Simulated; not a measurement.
# Run report: Th₄H₈S, molecular dynamics (part 1 of 3)

- system: Th₄H₈S (slab, 13 atoms in the cell)
- method: DFT PBE, scalar-relativistic, plane waves, PAW, no spin polarisation

The structure derives from an entry of the Crystallography Open Database. The input holds or restrains some coordinates. It belongs to a series of runs on one base structure; here: dynamics from the start. Figures and captions count atoms from 1; the log counts them from 0 in places.

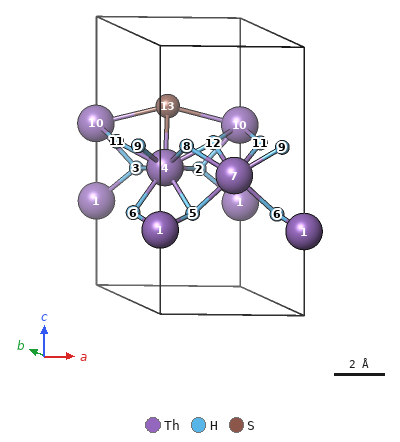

*The starting structure (ball-and-stick view of the cell of the calculation, with the vacuum cut short, seen slightly off an axis; atoms are numbered from 1 in the order of the input).*

## Input
```yaml
accuracy: low
crystal:
  lattice:
    - [5.798276, 0.0, 0.0]
    - [-2.899138, 5.805678, 0.0]
    - [0.0, 0.0, 17.395638]
  atoms:
    - { symbol: Th, position: [0.0, 0.0, 0.0574857] }
    - { symbol: H, position: [0.68351439, 0.93014204, 0.14055897] }
    - { symbol: H, position: [0.24605363, 0.92996181, 0.1406847] }
    - { symbol: Th, position: [0.29114578, 0.58241558, 0.16571538] }
    - { symbol: H, position: [0.36992509, 0.32602614, 0.07551858] }
    - { symbol: H, position: [0.95605498, 0.32535908, 0.07570504] }
    - { symbol: Th, position: [0.63148985, 0.26336481, 0.17007127] }
    - { symbol: H, position: [0.31087169, 0.28623583, 0.23653433] }
    - { symbol: H, position: [0.97510885, 0.2858879, 0.23626714] }
    - { symbol: Th, position: [0.96598405, 0.93169905, 0.24465004] }
    - { symbol: H, position: [-0.04455321, 0.58337472, 0.22616854] }
    - { symbol: H, position: [0.62816577, 0.58380007, 0.22588308] }
    - { symbol: S, position: [0.45903464, 0.91751229, 0.28839972] }
basis:
  ecutwfc: 420.0
kpoints:
  mp_grid: { grid: [2, 2, 1] }
hamiltonian:
  xc: pbe
scf:
  occupations: { method: fermi_dirac, width: 0.1 }
  lower_state_search: "off"
md:
  timestep: 0.5
  n_steps: 190
  ensemble: nvt_nose_hoover
  temperature: 500.0
  initial_velocities: maxwell_boltzmann
  seed: 565885
  nose_hoover: { tau: 50.0, chain_length: 3 }
  constraints: [{ sites: [0] }]
```

Launch command:
```bash
dft run input.yaml --threads 1 --pin off --max-ram 3072MiB --backend cpu --events-out ev --progress --plain --runs-dir out
```

## Output
```
Warning: md: disabling space-group detection — thermal motion breaks the input geometry's symmetry, so no spatial operation reduces the k-mesh or symmetrises the density; time reversal is kept, so that k and −k are solved as one point where they differ and the mesh holds both, and exact exchange and, on two spinor components, a DFT+U term hold to it where the run has them: on two components no moment then forms, and a state that bears one, which a typed moment (crystal.atoms[].spin; refused beside efield: under a hybrid functional) reaches, can lie lower, under hf by electronvolts; crystal.symmetry.detect: false (a key that needs symmetry detection or time reversal refuses this as the deck is read) with time_reversal: false beside it drops time reversal too
Engine: dft, aarch64-unknown-linux-gnu
Pseudopotentials: kind: paw
Pseudopotential: Th, paw, valence charge 12, recommended cutoff 420 eV (normal), Th.paw
Pseudopotential: H, paw, valence charge 1, recommended cutoff 420 eV (normal), H.paw
Pseudopotential: S, paw, valence charge 6, recommended cutoff 420 eV (normal), S.paw
Functional definition: PBE
  parameter kappa = 0.804
  parameter beta = 0.06672455060314922
  exchange = pbe_x(kappa = kappa, mu = beta*pi^2/3)
  correlation = pbe_c(beta = beta)
Crystal: 13 atoms, lattice volume = 585.588 Å³
Basis set: ecut = 420 eV, 11453 PW (Γ), exchange–correlation on 80×90×240 points (8 copies of the dense FFT grid, shifted against one another)
Bands: 44, of which v1, the nominal top of the filled ones, is band 31 counted from 1 (30 counted from 0)
Symmetry: 1 space group operations
k-points: 4
Non-local potential: Th, projectors of the file, l = 0: 3, l = 1: 2, l = 2: 2, l = 3: 3
Non-local potential: H, projectors of the file, l = 0: 2, l = 1: 1
Non-local potential: S, projectors of the file, l = 0: 2, l = 1: 2, l = 2: 2
PAW form: soft (Blöchl's): semilocal exchange-correlation on the pseudo side does not see the compensation charge
PAW one-centre angular grid: Th, 590 points (default); XC on 64 Gauss nodes
PAW one-centre angular grid: H, 110 points (default); XC on 64 Gauss nodes
PAW one-centre angular grid: S, 110 points (default); XC on 64 Gauss nodes
Initial density: superposition of atomic densities (neutral atoms: chi_scale 0, normalization atom), corrected by the library's trained network
Initial wavefunctions: pseudopotential atomic-orbital guess
Functional: x = pbe(κ = 0.804, μ = 0.2195149727645171), c = pbe(β = 0.06672455060314922)
SCF iter   1: F=—  HF=-53967.702165 eV  |F-HF|=—  |Δ(HF+E_count)|=         —  Δρ=4.96e-3  dr2=3.79e-1  ethr=1.77e-3  ⟨swp⟩=9.8  Hψ=1047  notcnv=0
preconditioner: auto → LDOS  [insulator: Δε(μ)=0.395 eV  Ē_g=5.100 eV  σ=0.100 eV  W_gap=0.61  n_scr=56 (ndim 8)  ℏωp=8.4 eV  f_vac=0.584  D(μ)=4.71/eV (n_scr^D=12)  ε∞_Penn≈3.7  β→1.0]
SCF iter   2: F=—  HF=-53967.686564 eV  |F-HF|=—  |Δ(HF+E_count)|=   1.56e-2  Δρ=2.46e-3  dr2=5.84e-2  ethr=6.12e-4  ⟨swp⟩=4.5  Hψ=430  notcnv=0
SCF iter   3: F=—  HF=-53967.678164 eV  |F-HF|=—  |Δ(HF+E_count)|=   8.40e-3  Δρ=8.42e-4  dr2=1.09e-2  ethr=9.41e-5  ⟨swp⟩=3.0  Hψ=341  notcnv=0
SCF iter   4: F=—  HF=-53967.676959 eV  |F-HF|=—  |Δ(HF+E_count)|=   1.21e-3  Δρ=2.66e-4  dr2=1.60e-3  ethr=1.75e-5  ⟨swp⟩=2.2  Hψ=262  notcnv=0
SCF iter   5: F=—  HF=-53967.676973 eV  |F-HF|=—  |Δ(HF+E_count)|=   1.43e-5  Δρ=9.76e-5  dr2=2.13e-4  ethr=2.59e-6  ⟨swp⟩=2.2  Hψ=313  notcnv=0
SCF iter   6: F=—  HF=-53967.676978 eV  |F-HF|=—  |Δ(HF+E_count)|=   5.01e-6  Δρ=3.57e-5  dr2=1.97e-5  ethr=3.43e-7  ⟨swp⟩=3.0  Hψ=299  notcnv=0
SCF iter   7: F=—  HF=-53967.676951 eV  |F-HF|=—  |Δ(HF+E_count)|=   2.66e-5  Δρ=1.53e-5  dr2=2.72e-6  ethr=3.17e-8  ⟨swp⟩=3.5  Hψ=318  notcnv=0
SCF iter   8: F=—  HF=-53967.676926 eV  |F-HF|=—  |Δ(HF+E_count)|=   2.51e-5  Δρ=5.95e-6  dr2=3.35e-7  ethr=4.39e-9  ⟨swp⟩=3.0  Hψ=290  notcnv=0
SCF iter   9: F=—  HF=-53967.676927 eV  |F-HF|=—  |Δ(HF+E_count)|=   2.43e-7  Δρ=2.14e-6  dr2=5.09e-8  ethr=5.40e-10  ⟨swp⟩=3.2  Hψ=337  notcnv=0
SCF iter  10: F=-53967.676927 eV  HF=-53967.676927 eV  |F-HF|=9.53e-10  |Δ(HF+E_count)|=   2.68e-8  Δρ=7.93e-7  dr2=6.57e-9  ethr=2.10e-11  ⟨swp⟩=7.0  Hψ=720  notcnv=0
SCF 1 converged in 10 iterations: F = -53967.676927 eV  dr2 = 6.57e-9
  greatest PAW one-centre occupation: 0.979 electrons in one spin orbital (limit 2), on the Th atom at site 0 (counted from 0), in its partial waves of l = 0
md step     0: t =     0.00 fs  T =   500.0 K  F+E_penalty+E_count = -53967.67692658 eV  E_kin = 0.775560 eV  conserved = -53966.90136659 eV  (10 SCF iters)
Initial density: handed on by an earlier stage of this run
Initial wavefunctions: those handed on with the density
iter 1 solved again at ethr=1.07e-5 eV; its pass at ethr=3.10e-3 eV (dr2=6.61e-3 eV) is discarded
SCF iter   1: F=—  HF=-53967.675091 eV  |F-HF|=—  |Δ(HF+E_count)|=         —  Δρ=1.00e-3  dr2=7.02e-3  ethr=1.07e-5  ⟨swp⟩=2.5  Hψ=887  notcnv=0
preconditioner: auto → LDOS  [insulator: Δε(μ)=0.335 eV  Ē_g=5.064 eV  σ=0.100 eV  W_gap=0.52  n_scr=56 (ndim 8)  ℏωp=8.4 eV  f_vac=0.577  D(μ)=4.86/eV (n_scr^D=16)  ε∞_Penn≈3.8  β→1.0]
SCF iter   2: F=—  HF=-53967.673709 eV  |F-HF|=—  |Δ(HF+E_count)|=   1.38e-3  Δρ=3.29e-4  dr2=1.62e-3  ethr=1.07e-5  ⟨swp⟩=2.0  Hψ=270  notcnv=0
SCF iter   3: F=—  HF=-53967.673476 eV  |F-HF|=—  |Δ(HF+E_count)|=   2.33e-4  Δρ=1.13e-4  dr2=1.86e-4  ethr=2.61e-6  ⟨swp⟩=2.0  Hψ=286  notcnv=0
SCF iter   4: F=—  HF=-53967.673441 eV  |F-HF|=—  |Δ(HF+E_count)|=   3.48e-5  Δρ=2.28e-5  dr2=5.20e-6  ethr=3.00e-7  ⟨swp⟩=2.2  Hψ=280  notcnv=0
SCF iter   5: F=—  HF=-53967.673362 eV  |F-HF|=—  |Δ(HF+E_count)|=   7.88e-5  Δρ=9.88e-6  dr2=1.15e-6  ethr=8.38e-9  ⟨swp⟩=3.5  Hψ=353  notcnv=0
SCF iter   6: F=—  HF=-53967.673362 eV  |F-HF|=—  |Δ(HF+E_count)|=   1.04e-9  Δρ=2.86e-6  dr2=1.16e-7  ethr=1.86e-9  ⟨swp⟩=2.0  Hψ=248  notcnv=0
SCF iter   7: F=—  HF=-53967.673362 eV  |F-HF|=—  |Δ(HF+E_count)|=   9.75e-9  Δρ=1.06e-6  dr2=1.52e-8  ethr=2.10e-11  ⟨swp⟩=6.5  Hψ=748  notcnv=0
SCF iter   8: F=-53967.673362 eV  HF=-53967.673362 eV  |F-HF|=2.91e-10  |Δ(HF+E_count)|=   8.77e-9  Δρ=4.41e-7  dr2=2.39e-9  ethr=2.10e-11  ⟨swp⟩=5.5  Hψ=587  notcnv=0
SCF 2 converged in 8 iterations: F = -53967.673362 eV  dr2 = 2.39e-9
md step     1: t =     0.50 fs  T =   497.7 K  F+E_penalty+E_count = -53967.67336227 eV  E_kin = 0.772005 eV  conserved = -53966.90135763 eV  (8 SCF iters)
[... from here on the SCF iterations and repeated set-up lines of each step are left out, up to the last step ...]
md step     2: t =     1.00 fs  T =   491.5 K  F+E_penalty+E_count = -53967.66366335 eV  E_kin = 0.762330 eV  conserved = -53966.90133441 eV  (8 SCF iters)
md step     3: t =     1.50 fs  T =   481.5 K  F+E_penalty+E_count = -53967.64820021 eV  E_kin = 0.746907 eV  conserved = -53966.90129804 eV  (8 SCF iters)
md step     4: t =     2.00 fs  T =   468.3 K  F+E_penalty+E_count = -53967.62755152 eV  E_kin = 0.726315 eV  conserved = -53966.90125028 eV  (8 SCF iters)
md step     5: t =     2.50 fs  T =   452.1 K  F+E_penalty+E_count = -53967.60247663 eV  E_kin = 0.701315 eV  conserved = -53966.90119319 eV  (3 SCF iters)
md step     6: t =     3.00 fs  T =   433.8 K  F+E_penalty+E_count = -53967.57387988 eV  E_kin = 0.672813 eV  conserved = -53966.90112951 eV  (3 SCF iters)
md step     7: t =     3.50 fs  T =   413.8 K  F+E_penalty+E_count = -53967.54276859 eV  E_kin = 0.641815 eV  conserved = -53966.90106243 eV  (3 SCF iters)
md step     8: t =     4.00 fs  T =   392.9 K  F+E_penalty+E_count = -53967.51020664 eV  E_kin = 0.609386 eV  conserved = -53966.90099502 eV  (3 SCF iters)
md step     9: t =     4.50 fs  T =   371.7 K  F+E_penalty+E_count = -53967.47726595 eV  E_kin = 0.576599 eV  conserved = -53966.90093017 eV  (3 SCF iters)
md step    10: t =     5.00 fs  T =   351.0 K  F+E_penalty+E_count = -53967.44497841 eV  E_kin = 0.544483 eV  conserved = -53966.90087047 eV  (7 SCF iters)
md step    11: t =     5.50 fs  T =   331.4 K  F+E_penalty+E_count = -53967.41429093 eV  E_kin = 0.513985 eV  conserved = -53966.90081850 eV  (3 SCF iters)
md step    12: t =     6.00 fs  T =   313.3 K  F+E_penalty+E_count = -53967.38602642 eV  E_kin = 0.485926 eV  conserved = -53966.90077639 eV  (3 SCF iters)
md step    13: t =     6.50 fs  T =   297.2 K  F+E_penalty+E_count = -53967.36085272 eV  E_kin = 0.460973 eV  conserved = -53966.90074544 eV  (3 SCF iters)
md step    14: t =     7.00 fs  T =   283.4 K  F+E_penalty+E_count = -53967.33926128 eV  E_kin = 0.439619 eV  conserved = -53966.90072618 eV  (2 SCF iters)
md step    15: t =     7.50 fs  T =   272.2 K  F+E_penalty+E_count = -53967.32155683 eV  E_kin = 0.422168 eV  conserved = -53966.90071863 eV  (3 SCF iters)
md step    16: t =     8.00 fs  T =   263.5 K  F+E_penalty+E_count = -53967.30785779 eV  E_kin = 0.408741 eV  conserved = -53966.90072220 eV  (3 SCF iters)
md step    17: t =     8.50 fs  T =   257.4 K  F+E_penalty+E_count = -53967.29810752 eV  E_kin = 0.399284 eV  conserved = -53966.90073528 eV  (2 SCF iters)
md step    18: t =     9.00 fs  T =   253.7 K  F+E_penalty+E_count = -53967.29209430 eV  E_kin = 0.393590 eV  conserved = -53966.90075627 eV  (3 SCF iters)
md step    19: t =     9.50 fs  T =   252.3 K  F+E_penalty+E_count = -53967.28947848 eV  E_kin = 0.391322 eV  conserved = -53966.90078332 eV  (3 SCF iters)
md step    20: t =    10.00 fs  T =   252.8 K  F+E_penalty+E_count = -53967.28982446 eV  E_kin = 0.392052 eV  conserved = -53966.90081421 eV  (7 SCF iters)
md step    21: t =    10.50 fs  T =   254.8 K  F+E_penalty+E_count = -53967.29263468 eV  E_kin = 0.395286 eV  conserved = -53966.90084680 eV  (3 SCF iters)
md step    22: t =    11.00 fs  T =   258.2 K  F+E_penalty+E_count = -53967.29738373 eV  E_kin = 0.400504 eV  conserved = -53966.90087906 eV  (2 SCF iters)
md step    23: t =    11.50 fs  T =   262.5 K  F+E_penalty+E_count = -53967.30354969 eV  E_kin = 0.407189 eV  conserved = -53966.90090924 eV  (3 SCF iters)
md step    24: t =    12.00 fs  T =   267.5 K  F+E_penalty+E_count = -53967.31064146 eV  E_kin = 0.414853 eV  conserved = -53966.90093598 eV  (3 SCF iters)
md step    25: t =    12.50 fs  T =   272.7 K  F+E_penalty+E_count = -53967.31822013 eV  E_kin = 0.423060 eV  conserved = -53966.90095840 eV  (2 SCF iters)
md step    26: t =    13.00 fs  T =   278.1 K  F+E_penalty+E_count = -53967.32591393 eV  E_kin = 0.431441 eV  conserved = -53966.90097612 eV  (3 SCF iters)
md step    27: t =    13.50 fs  T =   283.5 K  F+E_penalty+E_count = -53967.33342626 eV  E_kin = 0.439699 eV  conserved = -53966.90098914 eV  (3 SCF iters)
md step    28: t =    14.00 fs  T =   288.6 K  F+E_penalty+E_count = -53967.34053726 eV  E_kin = 0.447615 eV  conserved = -53966.90099752 eV  (3 SCF iters)
md step    29: t =    14.50 fs  T =   293.4 K  F+E_penalty+E_count = -53967.34709980 eV  E_kin = 0.455041 eV  conserved = -53966.90100163 eV  (3 SCF iters)
md step    30: t =    15.00 fs  T =   297.8 K  F+E_penalty+E_count = -53967.35303090 eV  E_kin = 0.461893 eV  conserved = -53966.90100241 eV  (7 SCF iters)
md step    31: t =    15.50 fs  T =   301.8 K  F+E_penalty+E_count = -53967.35830022 eV  E_kin = 0.468140 eV  conserved = -53966.90100068 eV  (3 SCF iters)
md step    32: t =    16.00 fs  T =   305.4 K  F+E_penalty+E_count = -53967.36291740 eV  E_kin = 0.473788 eV  conserved = -53966.90099699 eV  (2 SCF iters)
md step    33: t =    16.50 fs  T =   308.7 K  F+E_penalty+E_count = -53967.36691898 eV  E_kin = 0.478875 eV  conserved = -53966.90099214 eV  (3 SCF iters)
md step    34: t =    17.00 fs  T =   311.7 K  F+E_penalty+E_count = -53967.37035664 eV  E_kin = 0.483449 eV  conserved = -53966.90098707 eV  (3 SCF iters)
md step    35: t =    17.50 fs  T =   314.3 K  F+E_penalty+E_count = -53967.37328698 eV  E_kin = 0.487565 eV  conserved = -53966.90098214 eV  (2 SCF iters)
md step    36: t =    18.00 fs  T =   316.7 K  F+E_penalty+E_count = -53967.37576345 eV  E_kin = 0.491277 eV  conserved = -53966.90097778 eV  (3 SCF iters)
md step    37: t =    18.50 fs  T =   318.9 K  F+E_penalty+E_count = -53967.37783010 eV  E_kin = 0.494627 eV  conserved = -53966.90097426 eV  (3 SCF iters)
md step    38: t =    19.00 fs  T =   320.8 K  F+E_penalty+E_count = -53967.37951771 eV  E_kin = 0.497646 eV  conserved = -53966.90097145 eV  (2 SCF iters)
md step    39: t =    19.50 fs  T =   322.6 K  F+E_penalty+E_count = -53967.38084159 eV  E_kin = 0.500349 eV  conserved = -53966.90096943 eV  (3 SCF iters)
md step    40: t =    20.00 fs  T =   324.1 K  F+E_penalty+E_count = -53967.38180150 eV  E_kin = 0.502733 eV  conserved = -53966.90096830 eV  (7 SCF iters)
md step    41: t =    20.50 fs  T =   325.4 K  F+E_penalty+E_count = -53967.38238327 eV  E_kin = 0.504786 eV  conserved = -53966.90096787 eV  (3 SCF iters)
md step    42: t =    21.00 fs  T =   326.5 K  F+E_penalty+E_count = -53967.38256240 eV  E_kin = 0.506481 eV  conserved = -53966.90096775 eV  (3 SCF iters)
md step    43: t =    21.50 fs  T =   327.4 K  F+E_penalty+E_count = -53967.38230931 eV  E_kin = 0.507789 eV  conserved = -53966.90096749 eV  (3 SCF iters)
md step    44: t =    22.00 fs  T =   327.9 K  F+E_penalty+E_count = -53967.38159594 eV  E_kin = 0.508682 eV  conserved = -53966.90096685 eV  (3 SCF iters)
md step    45: t =    22.50 fs  T =   328.2 K  F+E_penalty+E_count = -53967.38040290 eV  E_kin = 0.509138 eV  conserved = -53966.90096532 eV  (3 SCF iters)
md step    46: t =    23.00 fs  T =   328.2 K  F+E_penalty+E_count = -53967.37872635 eV  E_kin = 0.509154 eV  conserved = -53966.90096247 eV  (3 SCF iters)
md step    47: t =    23.50 fs  T =   328.0 K  F+E_penalty+E_count = -53967.37658376 eV  E_kin = 0.508745 eV  conserved = -53966.90095794 eV  (2 SCF iters)
md step    48: t =    24.00 fs  T =   327.5 K  F+E_penalty+E_count = -53967.37401729 eV  E_kin = 0.507954 eV  conserved = -53966.90095176 eV  (3 SCF iters)
md step    49: t =    24.50 fs  T =   326.8 K  F+E_penalty+E_count = -53967.37109434 eV  E_kin = 0.506845 eV  conserved = -53966.90094428 eV  (3 SCF iters)
md step    50: t =    25.00 fs  T =   325.9 K  F+E_penalty+E_count = -53967.36790475 eV  E_kin = 0.505508 eV  conserved = -53966.90093597 eV  (7 SCF iters)
md step    51: t =    25.50 fs  T =   325.0 K  F+E_penalty+E_count = -53967.36455445 eV  E_kin = 0.504047 eV  conserved = -53966.90092748 eV  (3 SCF iters)
md step    52: t =    26.00 fs  T =   324.0 K  F+E_penalty+E_count = -53967.36115631 eV  E_kin = 0.502574 eV  conserved = -53966.90091918 eV  (3 SCF iters)
md step    53: t =    26.50 fs  T =   323.1 K  F+E_penalty+E_count = -53967.35781850 eV  E_kin = 0.501198 eV  conserved = -53966.90091190 eV  (3 SCF iters)
md step    54: t =    27.00 fs  T =   322.4 K  F+E_penalty+E_count = -53967.35463235 eV  E_kin = 0.500008 eV  conserved = -53966.90090666 eV  (3 SCF iters)
md step    55: t =    27.50 fs  T =   321.7 K  F+E_penalty+E_count = -53967.35166021 eV  E_kin = 0.499068 eV  conserved = -53966.90090385 eV  (2 SCF iters)
md step    56: t =    28.00 fs  T =   321.3 K  F+E_penalty+E_count = -53967.34892531 eV  E_kin = 0.498402 eV  conserved = -53966.90090393 eV  (3 SCF iters)
md step    57: t =    28.50 fs  T =   321.0 K  F+E_penalty+E_count = -53967.34640418 eV  E_kin = 0.497986 eV  conserved = -53966.90090729 eV  (3 SCF iters)
md step    58: t =    29.00 fs  T =   320.9 K  F+E_penalty+E_count = -53967.34402330 eV  E_kin = 0.497749 eV  conserved = -53966.90091383 eV  (2 SCF iters)
```

Timing: the PBE dynamics run behind this (13 atoms in its input) took 12 min of wall time on one thread of Arm Neoverse V2, with a peak memory of 0.74 GiB. The host was shared with other jobs. The program was a development build.
